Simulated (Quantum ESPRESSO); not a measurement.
# SrZrO3, cubic perovskite type, strained in the (001) plane, stepped through biaxial strain in the plane, part 2 of 8

Aim: how the results for SrZrO3, cubic perovskite type, strained in the (001) plane change with biaxial strain in the plane.

Quantum ESPRESSO 7.5; plane-wave DFT, PBE, GBRV ultrasoft pseudopotentials.

So far. Step 2 (Variable-cell relaxation of the reference):  The last row is no step: it is a fresh SCF in the final cell with a new plane-wave basis, +1 meV from the row before.

The structure was built from a prototype and need not be the compound's stable phase.

## 3. Variable-cell relaxation, -4 %

What the set-up leaves free in this member is relaxed.

m0.relax.in

```
&control
  prefix = 'm0.relax'
  outdir = './out'
  pseudo_dir = './pseudo'
  nstep = 40
  forc_conv_thr = 0.001
  calculation = 'vc-relax'
/
&system
  ibrav = 0
  nat = 5
  ntyp = 3
  ecutwfc = 50
  ecutrho = 250
  occupations = 'fixed'
/
&electrons
  conv_thr = 1e-10
  mixing_beta = 0.6
  electron_maxstep = 120
/
&ions
/
&cell
  cell_dofree = 'z'
  press_conv_thr = 0.3
/
ATOMIC_SPECIES
  Sr  87.6200  sr_pbe_v1.uspp.F.UPF
  O   15.9990  o_pbe_v1.2.uspp.F.UPF
  Zr  91.2240  zr_pbe_v1.uspp.F.UPF
CELL_PARAMETERS angstrom
  4.00460136000000 0.00000000000000 0.00000000000000
  0.00000000000000 4.00460136000000 0.00000000000000
  0.00000000000000 0.00000000000000 4.17145975000000
ATOMIC_POSITIONS crystal
  Sr  0.000000000000 0.000000000000 0.000000000000
  O   0.500000000000 0.500000000000 0.000000000000
  Zr  0.500000000000 0.500000000000 0.500000000000
  O   0.500000000000 0.000000000000 0.500000000000
  O   0.000000000000 0.500000000000 0.500000000000
K_POINTS automatic
  6 6 6 0 0 0
```

The run is started by

```console
OMP_NUM_THREADS=1 mpirun -n 4 pw.x -nk 4 -in m0.relax.in > m0.relax.out
```

The log of the run:

```text
[banner, memory and clock lines left out]
Program PWSCF v.7.5 starts
[citation notice left out]

[...]
Message from routine setup:
[...]
bravais-lattice index     =            0
     lattice parameter (alat)  =       7.5676  a.u.
     unit-cell volume          =     451.4433 (a.u.)^3
     number of atoms/cell      =            5
     number of atomic types    =            3
     number of electrons       =        40.00
     number of Kohn-Sham states=           20
     kinetic-energy cutoff     =      50.0000  Ry
     charge density cutoff     =     250.0000  Ry
     scf convergence threshold =      1.0E-10
     mixing beta               =       0.6000
     number of iterations used =            8  plain     mixing
     energy convergence thresh.=      1.0E-04
     force convergence thresh. =      1.0E-03
     press convergence thresh. =      3.0E-01
     Exchange-correlation= SLA  PW   PBE  PBE
                           (   1   4   3   4   0   0   0)
     nstep                     =           40

[...]
PseudoPot. # 1 for Sr read from file:
     ./pseudo/sr_pbe_v1.uspp.F.UPF
     Pseudo is Ultrasoft + core correction, Zval = 10.0
     Generated by new atomic code, or converted to UPF format
     Using radial grid of  883 points,  6 beta functions with:
                l(1) =   0
                l(2) =   0
                l(3) =   1
                l(4) =   1
                l(5) =   2
                l(6) =   2
     Q(r) pseudized with  6 coefficients,  rinner =    1.400   1.400   1.400
                                                       1.400   1.400

     PseudoPot. # 2 for O  read from file:
     ./pseudo/o_pbe_v1.2.uspp.F.UPF
     Pseudo is Ultrasoft + core correction, Zval =  6.0
     Generated by new atomic code, or converted to UPF format
     Using radial grid of  737 points,  5 beta functions with:
                l(1) =   0
                l(2) =   0
                l(3) =   1
                l(4) =   1
                l(5) =   2
     Q(r) pseudized with  8 coefficients,  rinner =    0.900   0.900   0.900
                                                       0.900   0.900

     PseudoPot. # 3 for Zr read from file:
     ./pseudo/zr_pbe_v1.uspp.F.UPF
     Pseudo is Ultrasoft + core correction, Zval = 12.0
     Generated by new atomic code, or converted to UPF format
     Using radial grid of  887 points,  6 beta functions with:
                l(1) =   0
                l(2) =   0
                l(3) =   1
                l(4) =   1
                l(5) =   2
                l(6) =   2
     Q(r) pseudized with  6 coefficients,  rinner =    1.200   1.200   1.200
                                                       1.200   1.200

     atomic species   valence    mass     pseudopotential
     Sr               10.00    87.62000     Sr( 1.00)
     O                 6.00    15.99900     O ( 1.00)
     Zr               12.00    91.22400     Zr( 1.00)

     16 Sym. Ops., with inversion, found

[...]
number of k points=    40
[...]
Dense  grid:    30087 G-vectors     FFT dimensions: (  40,  40,  40)

     Smooth grid:    21527 G-vectors     FFT dimensions: (  36,  36,  36)

     Check: negative core charge=   -0.000004

     Initial potential from superposition of free atoms

     starting charge      39.9642, renormalised to      40.0000

     negative rho (up, down):  1.215E-01 0.000E+00
     Starting wfcs are   38 randomized atomic wfcs

     per-process dynamical memory:    53.1 Mb

     Self-consistent Calculation

     iteration #  1     ecut=    50.00 Ry     beta= 0.60
     Davidson diagonalization with overlap
     ethr =  1.00E-02,  avg # of iterations =  1.5

     negative rho (up, down):  1.243E-01 0.000E+00

     total energy              =    -266.17620685 Ry
     estimated scf accuracy    <       1.74546231 Ry

     iteration #  2     ecut=    50.00 Ry     beta= 0.60
[...]
negative rho (up, down):  1.261E-01 0.000E+00

[...]
total energy              =    -266.62032139 Ry
     estimated scf accuracy    <       1.65852307 Ry

     iteration #  3     ecut=    50.00 Ry     beta= 0.60
[...]
negative rho (up, down):  1.276E-01 0.000E+00

[...]
total energy              =    -266.90712839 Ry
     estimated scf accuracy    <       0.02138526 Ry

     iteration #  4     ecut=    50.00 Ry     beta= 0.60
[...]
negative rho (up, down):  1.281E-01 0.000E+00

[...]
total energy              =    -266.92742348 Ry
     estimated scf accuracy    <       0.05282128 Ry

     iteration #  5     ecut=    50.00 Ry     beta= 0.60
[...]
negative rho (up, down):  1.287E-01 0.000E+00

[...]
total energy              =    -266.92840154 Ry
     estimated scf accuracy    <       0.00675888 Ry

     iteration #  6     ecut=    50.00 Ry     beta= 0.60
[...]
negative rho (up, down):  1.289E-01 0.000E+00

[...]
total energy              =    -266.93086657 Ry
     estimated scf accuracy    <       0.00536354 Ry

[...]
iteration # 12     ecut=    50.00 Ry     beta= 0.60
[...]
negative rho (up, down):  1.289E-01 0.000E+00

[...]
total energy              =    -266.93177786 Ry
     estimated scf accuracy    <          3.8E-10 Ry

     iteration # 13     ecut=    50.00 Ry     beta= 0.60
[...]
negative rho (up, down):  1.289E-01 0.000E+00

[...]
total energy              =    -266.93177786 Ry
     estimated scf accuracy    <          6.6E-09 Ry

     iteration # 14     ecut=    50.00 Ry     beta= 0.60
[...]
negative rho (up, down):  1.289E-01 0.000E+00

[...]
total energy              =    -266.93177786 Ry
     estimated scf accuracy    <          3.7E-09 Ry

     iteration # 15     ecut=    50.00 Ry     beta= 0.60
[...]
negative rho (up, down):  1.289E-01 0.000E+00

[...]
End of self-consistent calculation

          k = 0.0000 0.0000 0.0000 (  2665 PWs)   bands (ev):

   -36.4829 -23.2314 -14.8293 -14.8293 -14.7325  -6.7534  -6.4460  -6.2115
    -5.2218  -5.1817  -5.1817   8.0302   8.2966   8.2966   8.7896   8.9342
     8.9342   9.6911   9.8640   9.8640

          k = 0.0000 0.0000 0.1600 (  2702 PWs)   bands (ev):

   -36.4821 -23.2296 -14.8271 -14.8271 -14.8060  -6.8546  -6.4407  -5.9806
    -5.1788  -5.1788  -5.0714   7.7506   8.2304   8.2304   8.6211   8.7016
     8.7016   8.8853   9.8161   9.8161

[...]
highest occupied level (ev):    10.0351

!    total energy              =    -266.93177786 Ry
     estimated scf accuracy    <          3.3E-12 Ry

     The total energy is the sum of the following terms:
     one-electron contribution =     -55.25245835 Ry
     hartree contribution      =      51.16499323 Ry
     xc contribution           =     -58.49925402 Ry
     ewald contribution        =    -204.34505872 Ry

     convergence has been achieved in  15 iterations

     negative rho (up, down):  1.289E-01 0.000E+00

     Forces acting on atoms (cartesian axes, Ry/au):

     atom    1 type  1   force =     0.00000000    0.00000000    0.00000000
     atom    2 type  2   force =     0.00000000    0.00000000    0.00000000
     atom    3 type  3   force =     0.00000000    0.00000000    0.00000000
     atom    4 type  2   force =     0.00000000    0.00000000    0.00000000
     atom    5 type  2   force =     0.00000000    0.00000000    0.00000000

     Total force =     0.000000     Total SCF correction =     0.000000

     Computing stress (Cartesian axis) and pressure

     negative rho (up, down):  1.289E-01 0.000E+00
          total   stress  (Ry/bohr**3)                   (kbar)     P=      154.49
   0.00134390   0.00000000   0.00000000          197.69        0.00        0.00
   0.00000000   0.00134390   0.00000000            0.00      197.69        0.00
   0.00000000   0.00000000   0.00046288            0.00        0.00       68.09

     BFGS Geometry Optimization
     Energy error            =      2.4E-03 Ry
     Gradient error          =      0.0E+00 Ry/Bohr
     Cell gradient error     =      6.8E+01 kbar

     number of scf cycles    =   1
     number of bfgs steps    =   0

     enthalpy           new  =    -266.9317778614 Ry

     new trust radius        =       0.0491745103 bohr
     new conv_thr            =            1.0E-10 Ry

     new unit-cell volume =    456.66743 a.u.^3 (    67.67113 Ang^3 )
     density =      5.56631 g/cm^3

CELL_PARAMETERS (angstrom)
   4.004601360   0.000000000   0.000000000
   0.000000000   4.004601360   0.000000000
   0.000000000   0.000000000   4.219731883

ATOMIC_POSITIONS (crystal)
Sr               0.0000000000        0.0000000000        0.0000000000
O                0.5000000000        0.5000000000        0.0000000000
Zr               0.5000000000        0.5000000000        0.5000000000
O                0.5000000000        0.0000000000        0.5000000000
O                0.0000000000        0.5000000000        0.5000000000

[...]
NEW-OLD atomic charge density approx. for the potential
     New effective cutoffs (rho, wfc):  249.55   50.00

     Check: negative core charge=   -0.000004

     negative rho (up, down):  1.290E-01 0.000E+00

     per-process dynamical memory:    73.1 Mb

[...]
!    total energy              =    -266.93349331 Ry
[...]
Total force =     0.000000     Total SCF correction =     0.000000
[...]
number of bfgs steps    =   1
[...]
new trust radius        =       0.0369452500 bohr
[...]
!    total energy              =    -266.93392183 Ry
[...]
Total force =     0.000000     Total SCF correction =     0.000000
[...]
number of bfgs steps    =   2
[...]
new trust radius        =       0.0042554156 bohr
[...]
!    total energy              =    -266.93392678 Ry
[...]
Total force =     0.000000     Total SCF correction =     0.000000
[...]
Self-consistent Calculation

     iteration #  1     ecut=    50.00 Ry     beta= 0.60
     Davidson diagonalization with overlap
     ethr =  1.00E-06,  avg # of iterations =  6.0

     negative rho (up, down):  1.265E-01 0.000E+00

     total energy              =    -266.19961992 Ry
     estimated scf accuracy    <       1.72463681 Ry

[...]
iteration # 21     ecut=    50.00 Ry     beta= 0.60
[...]
negative rho (up, down):  1.316E-01 0.000E+00

[...]
End of self-consistent calculation

          k = 0.0000 0.0000 0.0000 (  2739 PWs)   bands (ev):

   -36.8848 -23.5829 -15.2111 -15.2111 -15.0857  -7.0204  -6.7243  -6.3636
    -5.5795  -5.5212  -5.5212   7.6570   8.0457   8.0457   8.4990   8.7161
     8.7161   9.3463   9.5689   9.5689

          k = 0.0000 0.0000 0.1567 (  2742 PWs)   bands (ev):

   -36.8842 -23.5816 -15.2095 -15.2095 -15.1416  -7.1212  -6.7200  -6.1712
    -5.5191  -5.5191  -5.4383   7.4099   7.9935   7.9935   8.3497   8.5080
     8.5080   8.5957   9.5223   9.5223

[...]
highest occupied level (ev):     9.7807

!    total energy              =    -266.93405015 Ry
     estimated scf accuracy    <          1.6E-13 Ry

     The total energy is the sum of the following terms:
     one-electron contribution =     -57.48010450 Ry
     hartree contribution      =      51.79349552 Ry
     xc contribution           =     -58.43291188 Ry
     ewald contribution        =    -202.81452930 Ry

     convergence has been achieved in  21 iterations

     negative rho (up, down):  1.316E-01 0.000E+00

     Forces acting on atoms (cartesian axes, Ry/au):

     atom    1 type  1   force =     0.00000000    0.00000000    0.00000000
     atom    2 type  2   force =     0.00000000    0.00000000    0.00000000
     atom    3 type  3   force =     0.00000000    0.00000000    0.00000000
     atom    4 type  2   force =     0.00000000    0.00000000    0.00000000
     atom    5 type  2   force =     0.00000000    0.00000000    0.00000000

     Total force =     0.000000     Total SCF correction =     0.000000

     Computing stress (Cartesian axis) and pressure

     negative rho (up, down):  1.316E-01 0.000E+00
          total   stress  (Ry/bohr**3)                   (kbar)     P=      117.35
   0.00119627   0.00000000   0.00000000          175.98        0.00        0.00
   0.00000000   0.00119627   0.00000000            0.00      175.98        0.00
   0.00000000   0.00000000   0.00000074            0.00        0.00        0.11

[...]
```

Elapsed: 79 s, on 4 MPI ranks of Arm Neoverse V1, shared host; peak memory 0.4 GiB; 5.3 min of CPU time.

Step by step:

```
step  energy less that of the first step (eV)  largest force (eV/Å)  volume (Å³)
   1                                   0.0000                0.0000        66.90
   2                                  -0.0233                0.0000        67.67
   3                                  -0.0292                0.0000        68.26
   4                                  -0.0292                0.0000        68.32
   5                                  -0.0309                0.0000        68.32
```

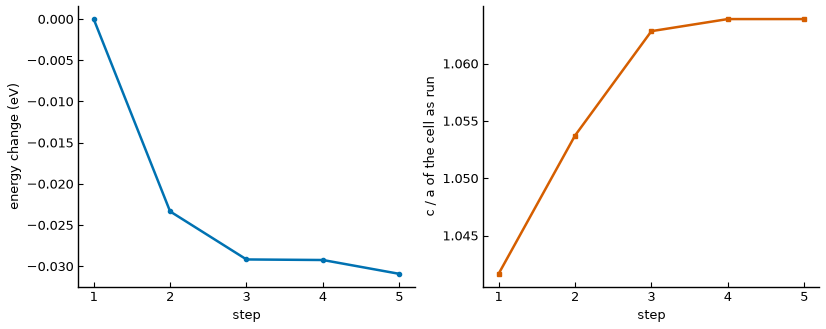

Energy and cell shape along the relaxation.

```
conventional cell, symmetrised  before  after  change
                         a (Å)   4.005  4.005  -0.0 %
                         b (Å)   4.005  4.005  -0.0 %
                         c (Å)   4.171  4.260  +2.1 %
              volume (Å³/atom)   13.38  13.66  +2.1 %
```

 The last row is no step: it is a fresh SCF in the final cell with a new plane-wave basis, -2 meV from the row before.

Read from the output:

| Quantity | Value |
| --- | --- |
| free energy | -3631.8228 eV |
| valence top, on the run's zero | 9.781 eV |

(Part 2 of 8 ends here.)

[Logs are printed without paths, hosts, clocks, repeated set-up lines and the standing remarks that a program may print on its own settings, such as how far it seeks lower states.]

[Hosts, paths, dates, database ids (printed as entryN), source tags and the programs' standing remarks are cut or masked in the printed files.]

[Maps of the electrostatic potential energy from the unnamed code leave out the sawtooth potential of an applied field or a dipole correction, so their vacuum need not be flat; planar profiles and work functions include it.]
